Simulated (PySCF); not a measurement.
# CH8ClO2Si3 (doublet): what the fields show

```yaml
atoms:
  - { symbol: C, position_ang: [0.1473, -2.2773, 0.8157] }
  - { symbol: Si, position_ang: [-0.0539, -1.1357, -0.6240] }
  - { symbol: O, position_ang: [-1.3800, -0.2249, -0.4444] }
  - { symbol: Si, position_ang: [-2.1861, 1.0665, 0.1124] }
  - { symbol: O, position_ang: [1.2635, -0.1769, -0.7249] }
  - { symbol: Si, position_ang: [2.1021, 1.1359, -0.3299] }
  - { symbol: Cl, position_ang: [2.2070, 1.2943, 1.6643] }
  - { symbol: H, position_ang: [-0.6912, -2.7509, 1.2940] }
  - { symbol: H, position_ang: [1.1120, -2.6077, 1.1579] }
  - { symbol: H, position_ang: [-0.1587, -1.7112, -1.9580] }
  - { symbol: H, position_ang: [-1.3686, 2.2672, -0.0666] }
  - { symbol: H, position_ang: [-2.4744, 0.8346, 1.5274] }
  - { symbol: H, position_ang: [-3.3892, 1.0918, -0.7159] }
  - { symbol: H, position_ang: [1.4388, 2.3218, -0.8544] }
  - { symbol: H, position_ang: [3.4271, 0.8807, -0.8755] }
```

Geometry: GFN2-xTB.

Method: UKS B3LYP, pcH-1 on C Cl H O Si, non-relativistic, mean-field spin-orbit, GIAO in PySCF 2.14.0, density-fitted response routines.

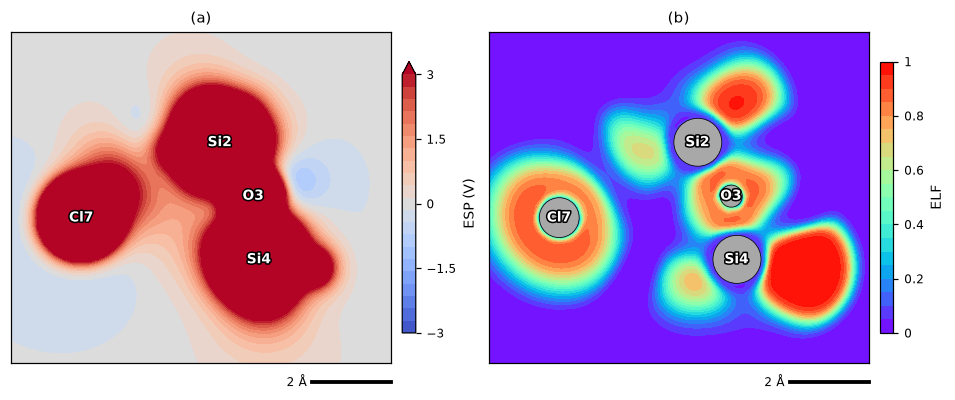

Figure 1. (a) molecular electrostatic potential; (b) ELF on the plane of atoms Si2, O3 and Si4. Grey discs cover the atomic cores in the ELF map.

Q: Interpret the plot.

A: The section cuts through Si, O and Cl sites.
Si–O (1.62 Å): the ELF peaks at about 0.85 between the atoms, as expected for a short, strongly polar bond.
The ELF also peaks beside Cl7 and O3, away from the bonds: non-bonding electrons, paired or unpaired.
In this plane, outside the dense part of the molecule, the potential is most negative (−0.9 V) near O3.

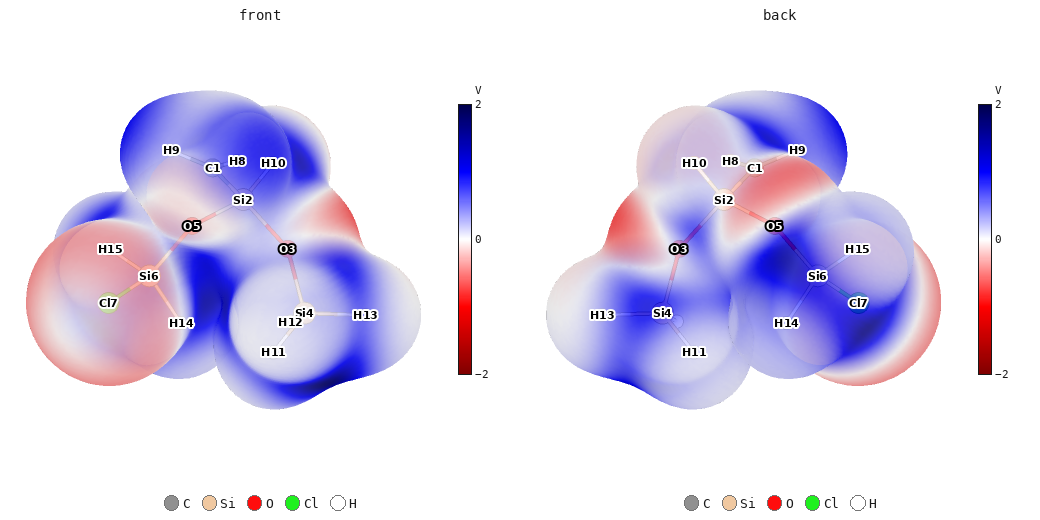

Figure 2. The molecular electrostatic potential painted on the density surface at 0.002 e/bohr³, seen from the front and from behind; the colour scale runs from red (negative) to blue (positive).

Q: Describe the electrostatic potential map.

A: The most negative region (about −0.7 V) lies over O3, the most positive (about +1.6 V) over Si4 and Si6.

Run time: the PySCF run behind this (15 atoms in its input) took 2.2 min of wall time on one thread of AMD EPYC 7R43, with a peak memory of 1.1 GiB. The host was shared with other jobs.
